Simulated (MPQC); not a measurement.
# One shape, several levels: CH3LiO (SMILES [Li][O]C)

We compute a comparison of 4 runs (HF/def2-SVP, BP86/6-31G, BLYP/def2-SVP, PBE0/def2-SVP) of CH3LiO. 

The calculation is run with MPQC 2.3.1.

## 1. The molecule

CH3LiO has 6 atoms, charge 0, and is taken as a singlet. SMILES: `[Li][O]C`. The coordinates come from a PBE0-D4/def2-TZVP relaxation.

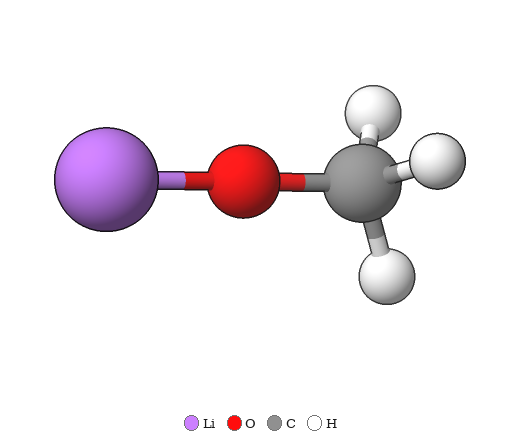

The structure, seen from a chosen angle (lithium purple, oxygen red, carbon grey, hydrogen white).

## 2. Energy and gradient at HF/def2-SVP (run 1)

File job.in:

```
% CH3LiO
molecule<Molecule>: (
  symmetry = c1
  unit = angstrom
  { atoms geometry } = {
    Li [ -1.839400      -1.015400      -1.240600 ]
    O  [ -0.645300      -0.365700      -0.443200 ]
    C  [ 0.389500       0.197500       0.247700 ]
    H  [ 1.028500      -0.554300       0.746000 ]
    H  [ 1.061700       0.790000      -0.399500 ]
    H  [ 0.047100       0.884000       1.043500 ]
  }
)
basis<GaussianBasisSet>: (
  name = "def2-SVP"
  molecule = $:molecule
  basisdir = "."
  puream = yes
)
mpqc: (
  checkpoint = no
  savestate = no
  restart = no
  do_energy = yes
  do_gradient = yes
  optimize = no
  mole<CLHF>: (
    molecule = $:molecule
    basis = $:basis
    total_charge = 0
    memory = 1000000000
    print_evals = yes
    print_npa = yes
    maxiter = 120
    value_accuracy = 1e-08
    guess_wavefunction<ExtendedHuckelWfn>: (
      molecule = $:molecule
      total_charge = 0
      multiplicity = 1
      basis<GaussianBasisSet>: (
        name = "STO-3G"
        molecule = $:molecule
      )
    )
  )
)
```

The basis set def2-SVP is read from a file made from the Basis Set Exchange's data (not shown).

Run with:

```console
mpqc job.in > job.out
```

The program printed:

```text
MPQC: Massively Parallel Quantum Chemistry
[...]
  CLSCF::init: total charge = 0
[...]
  nbasis = 52
[...]
  iter     1 energy = -118.6144508707 delta = 1.11582e-01
[...]
  LUMO is    11   A =   0.009945
  total scf energy = -121.8460627833
[...]
Value of the MolecularEnergy: -121.8460627833
  Gradient of the MolecularEnergy:
      1    0.0007324709
      2    0.0003995872
      3    0.0004883676
      4   -0.0101600792
      5   -0.0055353871
      6   -0.0067808974
      7    0.0086009229
      8    0.0046969394
      9    0.0057249025
     10    0.0007904103
     11   -0.0013601858
     12    0.0006477889
[...]
      symmetry = c1
[...]
```

It took 2.7 s on 1 thread of Arm Neoverse V2, shared host; peak memory 0.15 GiB.

## 3. Energy and forces at BP86/6-31G (run 2)

File input.in:

```
% emacs should use -*- KeyVal -*- mode
molecule<Molecule>: (
    symmetry = c1
    unit = angstrom
    { atoms geometry } = {
        Li [ -1.839400 -1.015400 -1.240600 ]
        O  [ -0.645300 -0.365700 -0.443200 ]
        C  [ 0.389500 0.197500 0.247700 ]
        H  [ 1.028500 -0.554300 0.746000 ]
        H  [ 1.061700 0.790000 -0.399500 ]
        H  [ 0.047100 0.884000 1.043500 ]
    }
)
basis<GaussianBasisSet>: (
    name = "6-31G"
    molecule = $:molecule
    basisdir = "."
    puream = yes
)
mpqc: (
    checkpoint = no
    savestate = no
    restart = no
    do_energy = yes
    do_gradient = yes
    optimize = no
    mole<CLKS>: (
        molecule = $:molecule
        basis = $:basis
        total_charge = 0
        memory = 1000000000
        print_evals = yes
        print_npa = yes
        maxiter = 120
        value_accuracy = 1e-08
        functional<StdDenFunctional>: ( name = "BP86" )
        integrator<RadialAngularIntegrator>: ( grid = xfine )
        guess_wavefunction<CLHF>: (
            molecule = $:molecule
            total_charge = 0
            memory = 1000000000
            value_accuracy = 1e-3
            basis<GaussianBasisSet>: (
                name = "STO-3G"
                molecule = $:molecule
            )
        )
    )
)
```

The basis set 6-31G is read from a file made from the Basis Set Exchange's data (not shown).

Run with:

```console
mpqc input.in > input.out
```

The program printed:

```text
MPQC: Massively Parallel Quantum Chemistry
[...]
      CLSCF::init: total charge = 0
[...]
      nbasis = 18
[...]
      iter     1 energy = -119.6876791881 delta = 3.96523e-01
[...]
  Integrated electron density error = 0.054362572895
  iter     1 energy = -122.5526768858 delta = 1.85529e-01
  Integrated electron density error = 0.002982289282
  iter     2 energy = -122.4950410018 delta = 4.64081e-02
[...]
  Integrated electron density error = -0.000072162241
  iter    17 energy = -122.6347387502 delta = 3.14527e-06
  Integrated electron density error = -0.000072162138
  iter    18 energy = -122.6347387502 delta = 3.08632e-07
  Integrated electron density error = -0.000072162137
  iter    19 energy = -122.6347387502 delta = 4.16783e-08
[...]
  LUMO is    11   A =  -0.054161
  total scf energy = -122.6347387502
[...]
  Integrated electron density error = -0.000072169087
  Total Gradient:
[...]
Value of the MolecularEnergy: -122.6347387502
  Gradient of the MolecularEnergy:
      1    0.0068900513
      2    0.0041597585
      3    0.0045579501
      4    0.0192811378
      5    0.0100764829
      6    0.0129175627
      7   -0.0168375622
      8   -0.0091501475
      9   -0.0112579878
     10   -0.0052558945
     11    0.0045997076
     12   -0.0039921084
[...]
        symmetry = c1
[...]
```

Wall time 14 s (1 thread of Arm Neoverse V2, shared host).

Run 3 isn't shown in full; the table further down has it.

## 4. Energy and gradient at PBE0/def2-SVP (run 4)

File mol.in:

```
% CH3LiO
molecule<Molecule>: (
   symmetry = c1
   unit = bohr
   { atoms geometry } = {
      Li [ -3.47596223 -1.91882791 -2.34439423 ]
      O  [ -1.21944027 -0.69107284 -0.83752662 ]
      C  [ 0.73604833 0.37322091 0.46808516 ]
      H  [ 1.94358332 -1.04747519 1.40973569 ]
      H  [ 2.00632223 1.49288364 -0.75494559 ]
      H  [ 0.08900610 1.67051789 1.97192921 ]
   }
)
basis<GaussianBasisSet>: (
   name = "def2-SVP"
   molecule = $:molecule
   basisdir = "."
   puream = yes
)
mpqc: (
   checkpoint = no
   savestate = no
   restart = no
   do_energy = yes
   do_gradient = yes
   optimize = no
   mole<CLKS>: (
      molecule = $:molecule
      basis = $:basis
      total_charge = 0
      memory = 1000000000
      print_evals = yes
      print_npa = yes
      maxiter = 120
      value_accuracy = 1e-08
      functional<SumDenFunctional>: (
         a0 = 0.25
         coefs = [ 0.75 1 ]
         funcs: [ <PBEXFunctional>: () <PBECFunctional>: () ]
      )
      integrator<RadialAngularIntegrator>: ( grid = xfine )
      guess_wavefunction<CLHF>: (
         molecule = $:molecule
         total_charge = 0
         memory = 1000000000
         value_accuracy = 1e-3
         basis<GaussianBasisSet>: (
            name = "MINI (Huzinaga)"
            molecule = $:molecule
         )
      )
   )
)
```

The basis set def2-SVP is read from a file made from the Basis Set Exchange's data (not shown).

Run with:

```console
mpqc mol.in > mol.out
```

The program printed:

```text
MPQC: Massively Parallel Quantum Chemistry
[...]
      CLSCF::init: total charge = 0
[...]
      nbasis = 15
[...]
      iter     1 energy = -120.5917146093 delta = 4.98908e-01
[...]
  Integrated electron density error = 0.054312620981
  iter     1 energy = -122.1605514341 delta = 1.20536e-01
  Integrated electron density error = 0.003122444613
  iter     2 energy = -122.3159668620 delta = 3.18949e-02
[...]
  Integrated electron density error = -0.000085719667
  iter    33 energy = -122.4300823168 delta = 1.91664e-07
  Integrated electron density error = -0.000085719667
  iter    34 energy = -122.4300823169 delta = 1.38585e-07
  Integrated electron density error = -0.000085719667
  iter    35 energy = -122.4300823170 delta = 6.51801e-08
[...]
  LUMO is    11   A =  -0.034999
  total scf energy = -122.4300823170
[...]
  Integrated electron density error = -0.000085724185
  Total Gradient:
[...]
Value of the MolecularEnergy: -122.4300823170
  Gradient of the MolecularEnergy:
      1   -0.0017320434
      2   -0.0006318230
      3   -0.0011648236
      4   -0.0013124609
      5   -0.0010330973
      6   -0.0008656906
      7    0.0114140330
      8    0.0062273104
      9    0.0076039892
     10   -0.0043083131
     11    0.0029369865
     12   -0.0032176217
[...]
        symmetry = c1
[...]
```

Run time: 54 s. Hardware: 1 thread of Arm Neoverse V2, shared host; peak memory 0.36 GiB.

## 5. All runs side by side

| run | level | starting guess | integration grid | energy (Eh) | HOMO energy (eV) | LUMO energy (eV) | HOMO–LUMO gap (eV) | wall time |
| --- | --- | --- | --- | --- | --- | --- | --- | --- |
| 1 | HF/def2-SVP | huckel STO-3G | – | -121.846063 | -9.24 | 0.27 | 9.51 | 2.7 s |
| 2 | BP86/6-31G | STO-3G | xfine | -122.634739 | -4.09 | -1.47 | 2.62 | 14 s |
| 3 | BLYP/def2-SVP | STO-3G | xfine | -122.542573 | -4.01 | -1.54 | 2.48 | 28 s |
| 4 | PBE0/def2-SVP | MINI (Huzinaga) | xfine | -122.430082 | -5.47 | -0.95 | 4.52 | 54 s |

## 6. Summary of results

```
                       quantity          value
            run 4: total energy  -122.43008 Eh
             run 4: HOMO energy       -5.47 eV
             run 4: LUMO energy       -0.95 eV
           run 4: HOMO–LUMO gap        4.52 eV
run 4: largest force on an atom     0.775 eV/Å
```

What this shows: The HOMO–LUMO gap runs from 2.48 eV (BLYP/def2-SVP) to 9.51 eV (HF/def2-SVP). Exact exchange widens orbital gaps. Totals of different functionals can't be ranked against each other. All runs together took 98 s, the longest 54 s.
